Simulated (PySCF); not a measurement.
## Electronic structure of C5H4OSi (SMILES O=CC#CC#C[SiH3]) in real space

Input

```
{"job": {"kind": "nmr", "xc": "PBE0", "basis": "pcSseg-1"}, "charge": 0, "multiplicity": 1}
O     -4.198694     1.809395    -0.253008
C     -3.643687     0.770112    -0.502499
C     -2.277693     0.475745    -0.256820
C     -1.107375     0.224099    -0.045082
C      0.193836    -0.056387     0.188900
C      1.365177    -0.298690     0.404794
Si     3.150220    -0.646642     0.739895
H     -4.180538    -0.083564    -0.968035
H      3.217423    -1.958210     1.385664
H      3.651990     0.410133     1.618804
H      3.834765    -0.643321    -0.553646
```

Command:

```sh
OMP_NUM_THREADS=1 python probes_run.py task.json out
```

Geometry: GFN2-xTB.

Theory: PBE0/pcSseg-1, SCF density, gas phase, non-relativistic (PySCF).

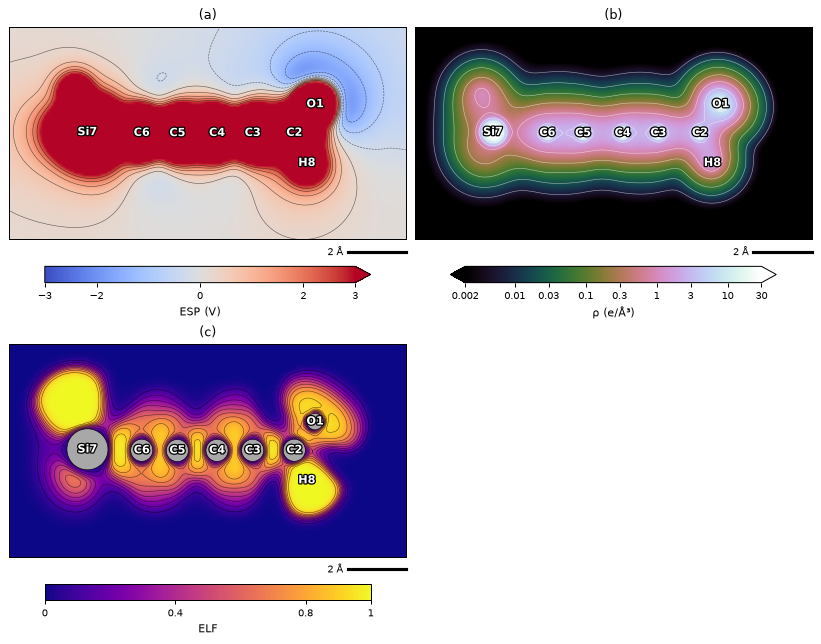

Figure 1. (a) molecular electrostatic potential; (b) electron density; (c) ELF on the plane of atoms O1, C2 and C3. Grey discs cover the atomic cores in the ELF map.

### Read the bonding off the picture.

- The section cuts through O, C, Si and H sites.
- C–O (1.20 Å): ρ is about 3.3 e/Å³ halfway; the ELF peaks at about 0.85 between the atoms; a multiple bond.
- C–C (1.22 Å): ρ at the midpoint is about 2.7 e/Å³; the ELF peaks at about 0.85 between the atoms: a multiple bond.
- C–Si (1.85 Å): ρ is about 0.92 e/Å³ halfway; the ELF peaks at about 0.95 between the atoms (a shared electron pair).
- C–H (1.11 Å): ρ at the midpoint is about 2 e/Å³; the ELF climbs to about 1 towards the hydrogen, as it does in any bond to H (a covalent bond by its length).
- C–C (1.35 Å): the density is about 2.1 e/Å³ at the midpoint; the ELF peaks at about 0.95 between the atoms; a covalent bond.
- The ELF also peaks beside O1, away from the bonds: lone-pair regions.
- In this plane, outside the dense part of the molecule, the potential is most negative (−1.8 V) near O1.

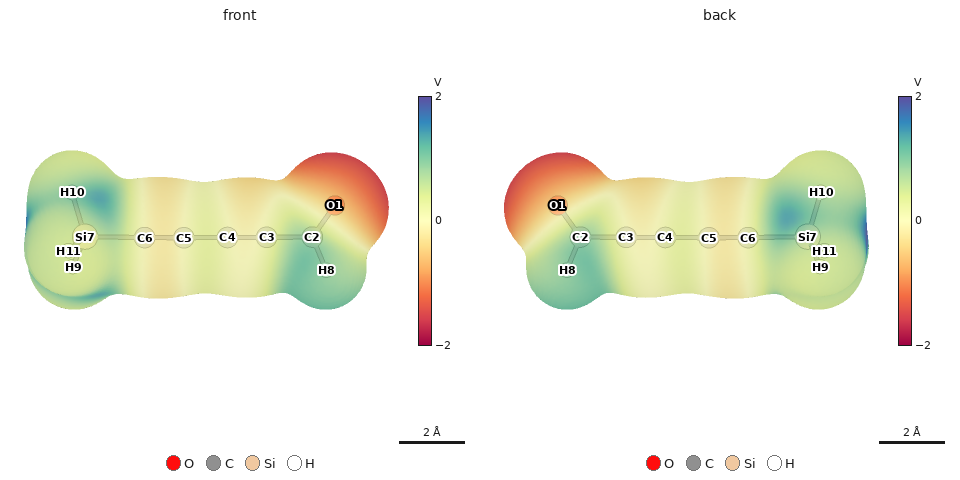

Figure 2. The electrostatic potential painted on the density surface at 0.002 e/bohr³, seen from the front and from behind; red is negative and blue positive.

### Where is the surface potential most negative and most positive?

The most negative region (about −1.5 V, or −35 kcal/mol for a unit charge) lies over O1, the most positive (about +1.8 V, or +42 kcal/mol for a unit charge) over Si7. O1 is a likely acceptor of a hydrogen bond.

Timing: the PBE0/pcSseg-1 NMR shielding run behind this (11 atoms in its input) needed 20 s (wall time) on one thread of Arm Neoverse V1, with a peak memory of 0.69 GiB. The host was shared with other jobs, which can slow a run.
